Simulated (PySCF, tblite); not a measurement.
**C₅H₁₄AlAs: geometry, infrared bands and NMR shifts**

Aim: predict the infrared bands and NMR shifts of C₅H₁₄AlAs (`C=C[C@@H](CC)[AsH2+][AlH3-]`).

Computed with tblite 0.8.0 and PySCF 2.14.0, with density-fitted response routines of our own, on a single molecule in the gas phase. Atoms are numbered from 0 throughout.

### 1 The molecule as given

21 atoms, charge 0, multiplicity 1; geometry from: force field or distance geometry start.

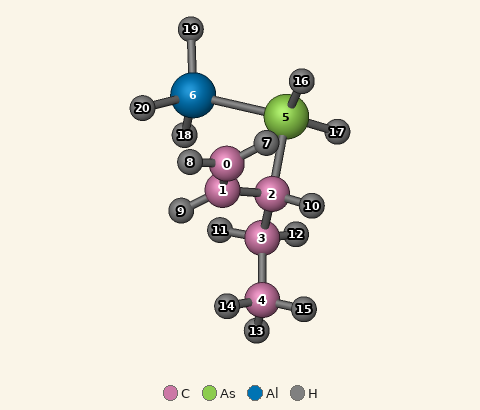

As it starts; carbon pink, arsenic green, aluminium blue, hydrogen grey, atoms numbered.

### 2 Geometry optimisation with GFN2-xTB

What the job is given:

```
{"job": {"kind": "relax", "xc": "GFN2-xTB", "basis": "xTB"}, "charge": 0, "multiplicity": 1}
C      1.620700     1.933800     0.661000
C      1.024200     0.746300     0.781100
C      0.447400     0.018000    -0.393600
C      0.135200    -1.446000    -0.088200
C      1.409200    -2.277800     0.118900
As    -1.225900     0.938100    -0.987900
Al    -2.587800     0.876500     1.047200
H      1.683000     2.430700    -0.300800
H      2.038300     2.428600     1.531800
H      0.992700     0.280900     1.779300
H      1.153600     0.059800    -1.246900
H     -0.494800    -1.535400     0.836200
H     -0.441500    -1.896000    -0.912400
H      1.145600    -3.337200     0.298700
H      1.990200    -1.892800     0.980800
H      2.038100    -2.228200    -0.789600
H     -0.641300     2.337100    -1.386000
H     -1.652800    -0.002500    -2.161600
H     -3.096600    -0.617400     1.302700
H     -3.837600     1.848800     0.888400
H     -1.708700     1.351700     2.299400
```

Started as:

```sh
OMP_NUM_THREADS=1 python probes_run.py task.json out
```

One launch serves the whole session: the jobs run in the order shown.

Standard output:

```text
step      E/eV     max force
  0    -577.31809    2.500
  1    -577.48991    1.999
  2    -577.83051    1.378
  3    -577.97396    1.370
  4    -578.08292    0.483
  5    -578.13265    0.516
  6    -578.15671    0.406
  7    -578.17146    0.226
  8    -578.17977    0.214
  9    -578.18432    0.134
 10    -578.18610    0.096
 11    -578.18718    0.069
 12    -578.18811    0.085
 13    -578.18892    0.063
 14    -578.18949    0.085
 15    -578.18991    0.075
 16    -578.19031    0.044
 17    -578.19073    0.054
 18    -578.19120    0.049
 19    -578.19168    0.073
 20    -578.19209    0.065
 21    -578.19242    0.038
 22    -578.19269    0.039
 23    -578.19299    0.054
 24    -578.19345    0.090
 25    -578.19408    0.100
 26    -578.19476    0.065
 27    -578.19532    0.050
 28    -578.19580    0.051
 29    -578.19630    0.077
 30    -578.19687    0.068
 31    -578.19747    0.061
 32    -578.19811    0.067
 33    -578.19885    0.095
 34    -578.19979    0.110
 35    -578.20082    0.091
 36    -578.20183    0.092
 37    -578.20297    0.109
 38    -578.20452    0.192
 39    -578.20638    0.217
 40    -578.20809    0.148
 41    -578.20924    0.062
 42    -578.20996    0.066
 43    -578.21067    0.101
 44    -578.21080    0.137
 45    -578.21226    0.110
 46    -578.21301    0.074
 47    -578.21438    0.083
 48    -578.21492    0.088
 49    -578.21634    0.096
 50    -578.21729    0.085
 51    -578.21836    0.069
 52    -578.21933    0.078
 53    -578.22023    0.085
 54    -578.21984    0.232
 55    -578.22176    0.080
 56    -578.22241    0.054
 57    -578.22385    0.073
 58    -578.22439    0.078
 59    -578.22538    0.064
 60    -578.22630    0.081
 61    -578.22720    0.067
 62    -578.22780    0.061
 63    -578.22841    0.059
 64    -578.22894    0.049
 65    -578.22941    0.048
 66    -578.22981    0.058
 67    -578.23018    0.042
 68    -578.23054    0.038
 69    -578.23091    0.038
 70    -578.23130    0.052
 71    -578.23174    0.049
 72    -578.23221    0.049
 73    -578.23272    0.047
 74    -578.23314    0.047
 75    -578.23374    0.051
 76    -578.23440    0.053
 77    -578.23508    0.054
 78    -578.23571    0.054
 79    -578.23637    0.076
 80    -578.23703    0.079
 81    -578.23785    0.069
 82    -578.23878    0.064
 83    -578.23990    0.092
 84    -578.24088    0.077
 85    -578.24195    0.065
 86    -578.24254    0.046
 87    -578.24289    0.048
 88    -578.24323    0.060
 89    -578.24373    0.065
 90    -578.24434    0.077
 91    -578.24498    0.064
 92    -578.24563    0.057
 93    -578.24638    0.054
 94    -578.24718    0.072
 95    -578.24801    0.077
 96    -578.24880    0.052
 97    -578.24962    0.069
 98    -578.25057    0.062
 99    -578.25170    0.085
100    -578.25280    0.087
101    -578.25374    0.057
102    -578.25456    0.074
103    -578.25552    0.065
104    -578.25691    0.082
105    -578.25815    0.070
106    -578.25913    0.044
107    -578.25973    0.051
108    -578.26025    0.057
109    -578.26088    0.056
110    -578.26161    0.065
111    -578.26237    0.067
112    -578.26319    0.060
113    -578.26406    0.060
114    -578.26503    0.058
115    -578.26607    0.061
116    -578.26697    0.065
117    -578.26779    0.062
118    -578.26881    0.077
119    -578.26998    0.081
120    -578.27103    0.081
121    -578.27164    0.050
122    -578.27201    0.038
123    -578.27231    0.039
124    -578.27265    0.042
125    -578.27299    0.043
126    -578.27330    0.036
127    -578.27361    0.037
128    -578.27395    0.036
129    -578.27435    0.046
130    -578.27480    0.049
131    -578.27521    0.040
132    -578.27550    0.029
133    -578.27570    0.032
134    -578.27586    0.031
135    -578.27599    0.025
136    -578.27612    0.025
137    -578.27623    0.025
138    -578.27634    0.021
139    -578.27643    0.018
140    -578.27650    0.019
141    -578.27655    0.021
142    -578.27660    0.019
143    -578.27664    0.022
144    -578.27668    0.020
145    -578.27673    0.020
146    -578.27679    0.025
147    -578.27686    0.024
148    -578.27693    0.021
149    -578.27701    0.021
150    -578.27709    0.023
151    -578.27719    0.028
152    -578.27727    0.028
153    -578.27734    0.024
154    -578.27738    0.019
155    -578.27741    0.015
156    -578.27744    0.011
157    -578.27747    0.012
158    -578.27751    0.017
159    -578.27756    0.019
160    -578.27761    0.016
161    -578.27765    0.014
162    -578.27768    0.012
163    -578.27771    0.013
164    -578.27775    0.015
165    -578.27778    0.015
166    -578.27782    0.013
167    -578.27786    0.014
168    -578.27790    0.013
169    -578.27793    0.013
170    -578.27795    0.012
171    -578.27797    0.011
172    -578.27799    0.008
```

The steps of the relaxation: (not every step is listed)

```tsv
step	energy from step 0 (eV)	largest force (eV/Å)
0	0.0000	2.4998
1	-0.1718	1.9990
2	-0.5124	1.3784
3	-0.6559	1.3703
4	-0.7648	0.4833
5	-0.8146	0.5161
6	-0.8386	0.4064
7	-0.8534	0.2261
8	-0.8617	0.2144
23	-0.8749	0.0538
38	-0.8864	0.1918
53	-0.9021	0.0848
68	-0.9125	0.0381
83	-0.9218	0.0924
98	-0.9325	0.0621
113	-0.9460	0.0596
128	-0.9559	0.0361
143	-0.9586	0.0221
158	-0.9594	0.0167
167	-0.9598	0.0139
168	-0.9598	0.0130
169	-0.9598	0.0128
170	-0.9599	0.0122
171	-0.9599	0.0114
172	-0.9599	0.0079
```

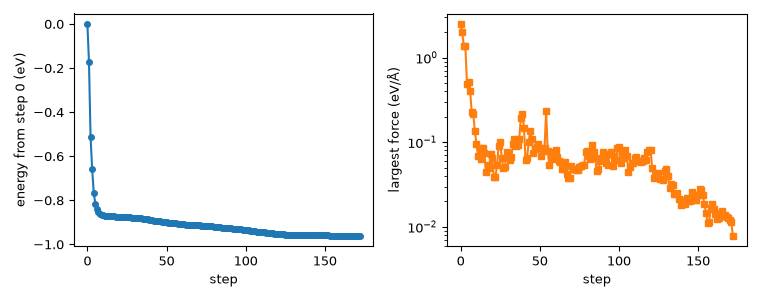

Energy and force, step by step.

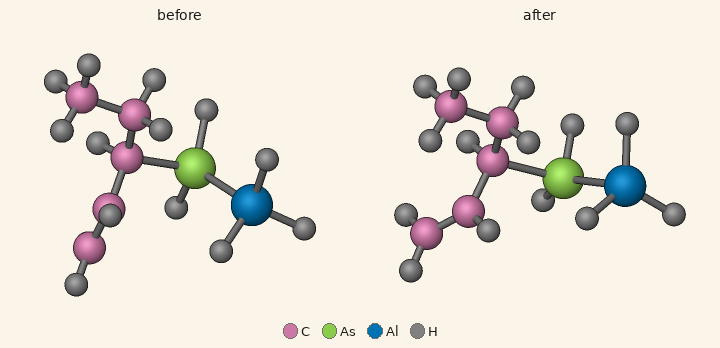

Before and after, at one scale.

Close pairs (by a distance rule), those that changed most:

```tsv
bond	before (Å)	after (Å)	change (Å)
As5–Al6	2.450	2.613	+0.164
As5–H17	1.564	1.496	-0.067
As5–H16	1.568	1.504	-0.063
Al6–H20	1.602	1.572	-0.030
Al6–H19	1.591	1.564	-0.028
C3–H11	1.122	1.100	-0.022
Al6–H18	1.599	1.577	-0.021
C4–H14	1.108	1.088	-0.021
```

The end geometry stands in the next job.

### 3 Infrared spectrum with GFN2-xTB

What the job is given:

```
{"job": {"kind": "ir", "xc": "GFN2-xTB", "basis": "xTB"}, "charge": 0, "multiplicity": 1}
C      2.233543     1.658793     0.428460
C      1.117792     0.980736     0.635216
C      0.383630     0.212362    -0.410473
C      0.034411    -1.204367     0.049921
C      1.276157    -2.041319     0.330173
As    -1.339184     1.170298    -0.733879
Al    -2.902986     0.319925     1.179689
H      2.715476     1.675371    -0.536755
H      2.718899     2.213430     1.213408
H      0.652527     0.968436     1.616857
H      0.972985     0.177566    -1.335323
H     -0.583296    -1.134691     0.957943
H     -0.569156    -1.692806    -0.725545
H      0.996773    -3.042794     0.648529
H      1.876207    -1.582826     1.112857
H      1.889511    -2.123210    -0.565574
H     -0.755381     2.303008    -1.533055
H     -1.691178     0.429222    -1.985278
H     -3.112212    -1.058573     0.441911
H     -4.050500     1.379813     1.105259
H     -1.872938     0.408568     2.364312
```

Standard output:

```text
mode    cm-1     km/mol
  1      47.1      0.46
  2      68.4      0.18
  3      76.7      0.08
  4     112.5      0.11
  5     151.9      0.06
  6     177.7      0.63
  7     194.7      2.29
  8     200.0      2.05
  9     202.0      3.60
 10     217.7      0.29
 11     293.6      5.76
 12     313.9      0.80
 13     366.6      1.74
 14     399.0      8.61
 15     456.0      1.43
 16     571.8     18.73
 17     651.3    270.06
 18     690.2     60.60
 19     719.1    532.57
 20     742.1     40.59
 21     758.3    214.30
 22     760.3    522.04
 23     814.3     19.47
 24     888.5      9.73
 25     907.0      2.82
 26     967.6      2.97
 27     976.0    178.59
 28    1006.3     19.34
 29    1020.8      0.93
 30    1068.4     10.61
 31    1107.2      2.88
 32    1133.4     17.17
 33    1179.3      4.66
 34    1225.4      0.91
 35    1265.3      0.74
 36    1292.9      2.00
 37    1321.1      0.64
 38    1412.3      2.03
 39    1414.6      2.53
 40    1454.8      0.14
 41    1496.1      4.46
 42    1500.7      2.44
 43    1631.1    206.50
 44    1649.5    270.64
 45    1697.4    315.77
 46    1700.4     19.23
 47    1888.4    711.02
 48    1944.5    592.96
 49    2870.0     30.84
 50    2884.3     44.86
 51    2908.8     45.75
 52    3005.3     25.10
 53    3025.4     36.54
 54    3039.4     28.34
 55    3042.1     19.30
 56    3087.5     23.70
 57    3122.6     32.92
```

The strongest bands and the atoms that carry them (share of the mass-weighted mode):

```tsv
cm⁻¹	km/mol	atoms
651	270.1	H17 38 %, H16 24 %
719	532.6	H18 33 %, H20 29 %, H19 16 %
758	214.3	H19 46 %, H18 37 %
760	522.0	H20 55 %, H18 26 %
1650	270.6	H20 94 %
1697	315.8	H19 96 %
1888	711.0	H16 99 %
1944	593.0	H17 98 %
```

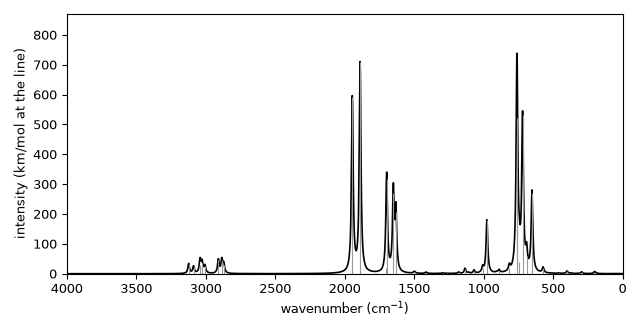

The infrared spectrum from these modes, unscaled. Lines are broadened to a width of 14 cm⁻¹ (Lorentzian).

### 4 NMR shieldings: PBE0/pcSseg-1

The job, as its differences from that of step 3:

```diff
@@ -1,2 +1,2 @@
-{"job": {"kind": "ir", "xc": "GFN2-xTB", "basis": "xTB"}, "charge": 0, "multiplicity": 1}
+{"job": {"kind": "nmr", "xc": "PBE0", "basis": "pcSseg-1"}, "charge": 0, "multiplicity": 1}
 C      2.233543     1.658793     0.428460
```

Level: GIAO PBE0/pcSseg-1 NMR shielding, non-relativistic, gas phase.

Standard output:

```text
coarse grid: 74192 points
cycle   1  E = -2676.2336708969  dE = -4.513e-01  |g| = 8.043e-01  |ddm| = 4.028e+00
cycle   2  E = -2676.2245322998  dE =  9.139e-03  |g| = 7.132e-01  |ddm| = 9.446e-01
cycle   3  E = -2676.2938712111  dE = -6.934e-02  |g| = 1.203e-01  |ddm| = 6.524e-01
cycle   4  E = -2676.2967704841  dE = -2.899e-03  |g| = 3.805e-02  |ddm| = 1.586e-01
cycle   5  E = -2676.2971295721  dE = -3.591e-04  |g| = 1.042e-02  |ddm| = 4.200e-02
cycle   6  E = -2676.2971552387  dE = -2.567e-05  |g| = 3.299e-03  |ddm| = 1.244e-02
cycle   7  E = -2676.2971579563  dE = -2.718e-06  |g| = 9.650e-04  |ddm| = 3.672e-03
final grid: 156216 points
cycle   8  E = -2676.2971241185  dE =  6.284e-08  |g| = 1.375e-03  |ddm| = 4.003e-03
cycle   9  E = -2676.2971233707  dE =  7.478e-07  |g| = 2.202e-03  |ddm| = 2.780e-03
cycle  10  E = -2676.2971245767  dE = -1.206e-06  |g| = 2.175e-04  |ddm| = 1.758e-03
cycle  11  E = -2676.2971245888  dE = -1.215e-08  |g| = 2.434e-05  |ddm| = 2.253e-04
cycle  12  E = -2676.2971245890  dE = -1.255e-10  |g| = 6.441e-06  |ddm| = 3.202e-05
converged SCF energy = -2676.2971245890

GIAO shielding tensors (ppm)
atom      isotropic    diamagn.    paramagn.     s11        s22        s33       span
  0 C       62.534     253.873    -191.339    -52.730     81.785    158.546    211.276
  1 C       39.158     258.515    -219.358    -81.088     45.689    152.873    233.961
  2 C      139.263     250.506    -111.243    123.217    140.035    154.535     31.318
  3 C      154.033     250.767     -96.734    147.214    153.421    161.464     14.250
  4 C      171.045     246.203     -75.158    159.345    167.977    185.814     26.469
  5 As    1628.542    2880.597   -1252.055   1434.403   1606.602   1844.620    410.217
  6 Al     431.486     794.404    -362.918    425.623    432.653    436.183     10.560
  7 H       26.198      32.182      -5.984     21.954     25.555     31.083      9.129
  8 H       26.241      29.366      -3.125     22.767     25.032     30.924      8.157
  9 H       25.288      33.239      -7.951     22.456     23.989     29.420      6.964
 10 H       28.681      35.811      -7.130     25.148     28.091     32.803      7.655
 11 H       28.993      33.771      -4.778     22.434     30.054     34.490     12.057
 12 H       29.957      33.849      -3.892     24.135     31.044     34.693     10.558
 13 H       30.407      28.384       2.023     25.459     27.587     38.173     12.714
 14 H       30.515      30.090       0.425     25.550     30.302     35.693     10.143
 15 H       31.011      30.139       0.872     26.466     28.929     37.640     11.174
 16 H       27.556      30.804      -3.248     20.196     23.142     39.332     19.136
 17 H       27.669      32.045      -4.377     21.148     22.682     39.175     18.027
 18 H       27.267      29.150      -1.883     23.635     26.964     31.203      7.569
 19 H       27.543      28.266      -0.723     24.113     25.670     32.844      8.731
 20 H       27.260      29.339      -2.079     23.519     27.564     30.696      7.177
```

Wall time 90 s (1 thread of Arm Neoverse N1, shared host); peak memory 1.1 GiB.

Shifts follow as δ = σ(reference) − σ, with reference shieldings (ppm) from runs at the same level and on the same kind of geometry: ¹H TMS 31.72, ¹³C TMS 186.9, ²⁷Al AlH4- 490.0, ⁷⁵As AsH3 1989. The references are single molecules in the gas phase. Shifts against hydride references such as AlH4− lie on their own scale. Atoms listed in one row are averaged.

```tsv
atoms	environment	σ (ppm)	δ (ppm)
C1	alkene CH	39.2	147.8
C0	terminal =CH2 carbon	62.5	124.4
C2	allylic sp3 CH bonded to As	139.3	47.7
C3	sp3 CH2	154.0	32.9
C4	methyl carbon	171.0	15.9
H9	hydrogen on an alkene CH	25.29	6.43
H7	hydrogen on a terminal =CH2 carbon	26.20	5.52
H8	hydrogen on a terminal =CH2 carbon	26.24	5.48
H18, H19, H20	hydrogen on an aluminium bonded to As	27.36	4.36
H16	hydrogen on an arsenic bonded to C, Al	27.56	4.16
H17	hydrogen on an arsenic bonded to C, Al	27.67	4.05
H10	hydrogen on an allylic sp3 CH bonded to As	28.68	3.04
H11	hydrogen on an sp3 CH2	28.99	2.72
H12	hydrogen on an sp3 CH2	29.96	1.76
H13, H14, H15	hydrogen on a methyl carbon	30.64	1.07
As5	arsenic bonded to C, Al, 2 H	1629	360
Al6	aluminium bonded to As, 3 H	431.5	58.5
```

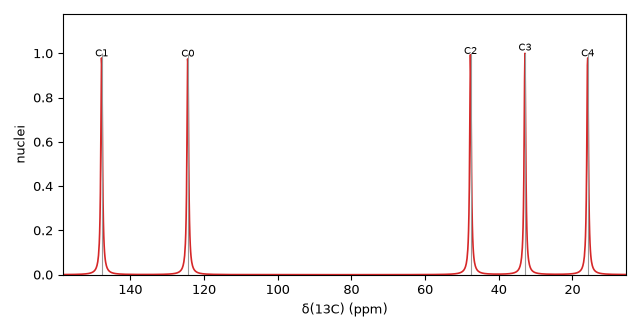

¹³C lines at the computed shifts, without couplings. Lines are broadened to a width of 0.53 ppm (Lorentzian).

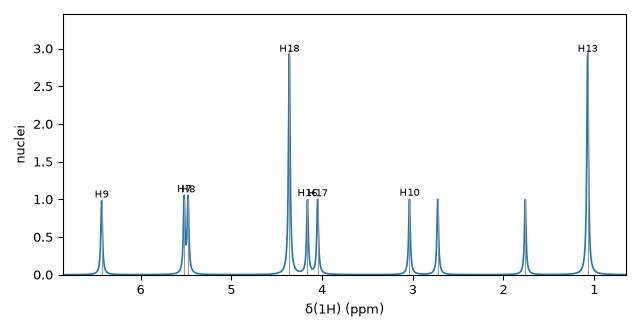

¹H lines at the computed shifts, without couplings. Lines are broadened to a width of 0.02 ppm (Lorentzian).

The run also stored atomic charges by several schemes (e):

```tsv
atoms	Mulliken	IAO	Hirshfeld	ESP fit
C0	-0.11	-0.32	-0.10	-0.49
C1	-0.17	-0.14	-0.04	0.03
C2	-0.44	-0.25	-0.05	-0.17
C3	-0.25	-0.24	-0.07	0.17
C4	-0.23	-0.42	-0.12	-0.41
As5	-0.03	0.41	0.28	-0.04
Al6	0.66	0.31	0.28	0.72
```

Hirshfeld charges:

C0 -0.10; C1 -0.04; C2 -0.05; C3 -0.07; C4 -0.12; As5 0.28; Al6 0.28; H7 0.05; H8 0.05; H9 0.05; H10 0.04; H11 0.03; H12 0.04; H13 0.05; H14 0.04; H15 0.04; H16 0.00; H17 -0.01; H18 -0.18; H19 -0.19; H20 -0.18

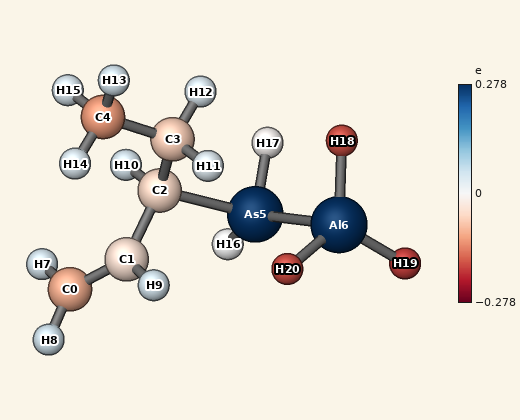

Hirshfeld charges, as colours on the atoms.

Mayer bond orders: C0–C1 1.97, C1–C2 0.95, C2–C3 0.97, C3–C4 1.07, C2–As5 0.98, As5–Al6 0.27.

### 5 What came out

```
                                                              quantity                                                           value
                             strongest single infrared mode (GFN2-xTB)                                           1888 cm⁻¹, 711 km/mol
                                          zero-point energy (GFN2-xTB)                                                   98.8 kcal/mol
                                ¹³C shifts against TMS (PBE0/pcSseg-1)                              147.8, 124.4, 47.7, 32.9, 15.9 ppm
¹H shifts against TMS (PBE0/pcSseg-1, means over atoms taken as alike)  6.43, 5.52, 5.48, 4.36, 4.16, 4.05, 3.04, 2.72, 1.76, 1.07 ppm
                              ⁷⁵As shifts against AsH3 (PBE0/pcSseg-1)                                                         360 ppm
                             ²⁷Al shifts against AlH4- (PBE0/pcSseg-1)                                                        58.5 ppm
```

**Reading.** Over 172 steps the energy fell by 0.960 eV; of the close pairs, As5–Al6 changed most, 2.450 to 2.613 Å. No mode is imaginary among the 57: a minimum at this level. The strongest single mode, at 1888 cm⁻¹, moves mainly H16. Unscaled tight-binding wavenumbers are off by several per cent, some by more. Its intensities can rank the bands wrongly. The most deshielded carbon is C1 (alkene CH), at 147.8 ppm: the olefinic region. The most deshielded hydrogen is H9 (hydrogen on an alkene CH), at 6.43 ppm: attached to an sp2 carbon and in the plane of the double bond. At PBE0/pcSseg-1: The widest tensor belongs to As5: span 410 ppm, with a paramagnetic part of -1252 ppm. Spin-orbit coupling is left out, which matters for shieldings and couplings at and beside the heavy atoms.
